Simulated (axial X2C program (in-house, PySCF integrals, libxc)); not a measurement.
**FlN⁻: relativistic diatomic calculation**

- system: FlN⁻, single determinant with Ω = 0. The distance is the PBE0 minimum at charge −1.
- method: expectation values, HF and Kohn-Sham, two-component X2C with atomic mean-field Coulomb and Gaunt terms, Fl dyall-acv3z, N dyall-av3z (cores contracted) (axial X2C program (in-house, PySCF integrals, libxc))

**Input**
```
{"zs": [114, 7], "q": -1, "bas": ["dyall-acv3z", "dyall-av3z"], "r0": 2.03, "levels": ["PBE0", "HF", "BP86", "BHandHLYP", "r2SCAN"], "nst": 3}
```

The line is the task of a batch: nuclear charges, charge, bases, the levels to run, a first guess of the distance and further settings. This report covers the levels named above. The log is that of the reference distance, started from orbitals converged before.

The run was one of a batch that the task file lists, launched with:
```bash
python <driver script> task.json out
```

**The program's output**
```
two-component X2C + atomic mean field  PBE0
basis functions 255  fitting functions 1272  grid points 5079
iter        total energy     max residual
   1     -49695.374916142     4.47e-05
   2     -49695.374915956     1.60e-04
   3     -49695.374916163     8.03e-06
   4     -49695.374916164     4.34e-06
converged
one-electron -66973.72234565  Coulomb 17902.24705468  exact exchange -184.94532256  xc functional -572.30587266  nuclear repulsion 199.94479844  atomic mean-field constant -66.59322841
```

**Expectation values by level of theory**

```tsv
quantity	PBE0	HF	BP86	BHandHLYP	r2SCAN
effective field for an electron dipole moment (GV/cm)	–	–	–	–	–
field gradient at the first nucleus (a.u.)	−17.2	−6.34	−18.2	−13.1	−21.0
field gradient at the second nucleus (a.u.)	0.502	0.424	0.415	0.529	0.485
A∥/gI, first nucleus (MHz)	–	–	–	–	–
A∥/gI, second nucleus (MHz)	–	–	–	–	–
```

Each column comes from one determinant, in a basis with contracted cores. A dash marks a value that vanishes by symmetry, wasn't computed or didn't converge. The levels disagree widely: the field gradient at the first nucleus runs from −21.0 to −6.34 a.u. These values aren't reliable properties of the molecule.

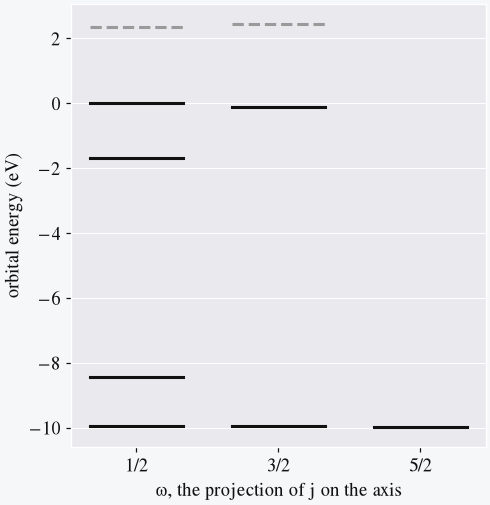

Orbital energies (PBE0) near the frontier at 2.11 Å, filled (solid) and empty (dashed); the Kramers partners at −ω are degenerate and not drawn. The highest filled spinor (1/2; 72 % N p, 18 % Fl p) lies at 0.00 eV, the lowest empty one (1/2; 83 % Fl p, 16 % Fl s) at 2.34 eV. A filled level above zero is held only by the finite basis .

**Results in brief**

- outcome: converged; the levels of theory disagree widely; a filled level lies above zero
- hardware: 1 thread of Arm Neoverse N1, 16 GiB of memory available, shared host
- wall time: 7.5 s
- peak memory: 0.52 GiB

**Remarks**

The highest filled level (PBE0, up to 0.00 eV) lies above zero. That is common for anions, where the functional's self-interaction leaves the outer electrons unbound; only the finite basis holds them, so such levels depend on it.
